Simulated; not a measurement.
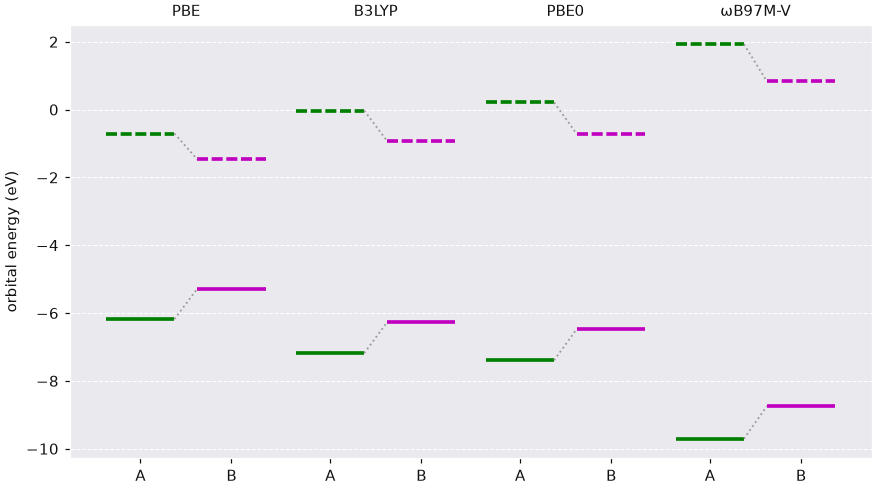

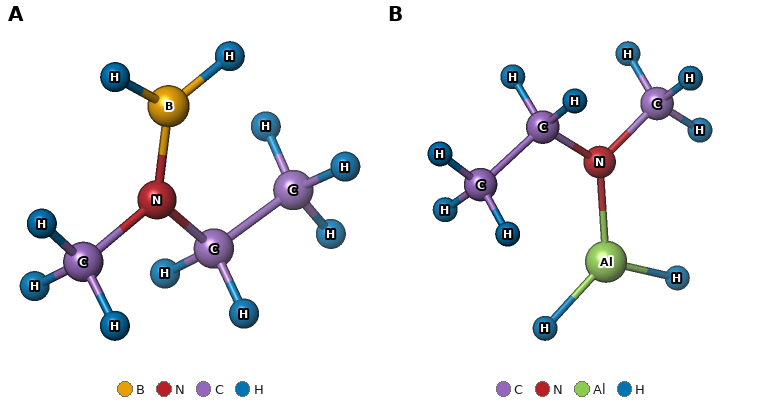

One change: A, C₃H₁₀BN (SMILES BN(C)CC), becomes B, C₃H₁₀AlN (SMILES CC[N](C)[AlH2]). BH₂ on N is replaced by AlH₂. HOMO (solid) and LUMO (dashed) computed in def2-TZVPP at PBE0-D4/def2-TZVP geometries, both minima by their frequencies, gas phase. Empty levels above zero depend strongly on the basis.

**What does the change do to HOMO and LUMO?**

PBE: the HOMO rises by 0.89 eV, the LUMO falls by 0.76 eV, and the separation goes from 5.47 to 3.82 eV. B3LYP: the HOMO rises by 0.91 eV, the LUMO falls by 0.90 eV, and the separation goes from 7.15 to 5.34 eV. PBE0: the HOMO rises by 0.93 eV, the LUMO falls by 0.94 eV, and the separation goes from 7.60 to 5.74 eV. ωB97M-V: the HOMO rises by 0.96 eV, the LUMO falls by 1.09 eV, and the separation goes from 11.63 to 9.59 eV.

**Do the functionals agree on the effect?**

They agree on the direction for both levels; the HOMO shift lies between 0.89 and 0.96 eV and the LUMO shift between −1.09 and −0.76 eV, while the separations themselves differ by up to 6.2 eV between functionals.

Note: one conformer of each flexible molecule.
